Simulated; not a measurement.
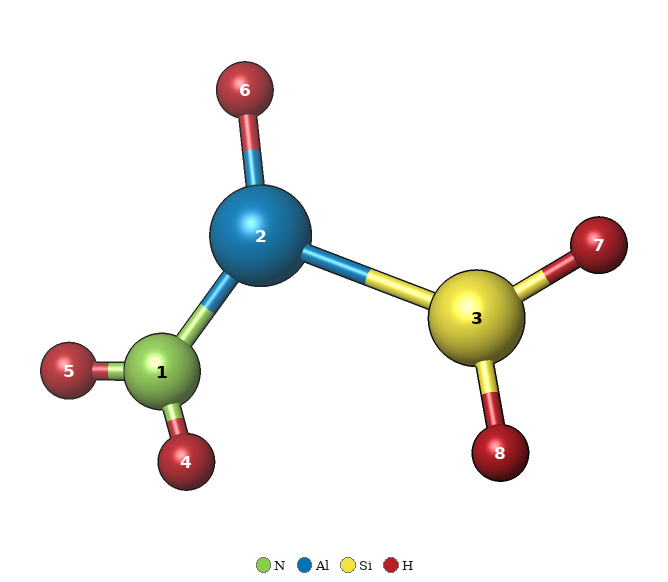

Atoms carry their numbers in the input. Charge +1, singlet. The geometry was computed by an optimisation with PBE0-D4/def2-TZVP. No frequency run is at hand to confirm it as a minimum.

Give the bond lengths.

| bond | length (Å) |
| --- | --- |
| N1–Al2 | 1.744 |
| N1–H4 | 1.009 |
| N1–H5 | 1.012 |
| Al2–Si3 | 2.538 |
| Al2–H6 | 1.558 |
| Si3–H7 | 1.484 |
| Si3–H8 | 1.485 |

The PBE0-D4/def2-TZVP run behind this (8 atoms in its input) took 25 s (wall time) on 2 threads of Arm Neoverse V1. The host was shared, so the time is rough. The program was a development build.
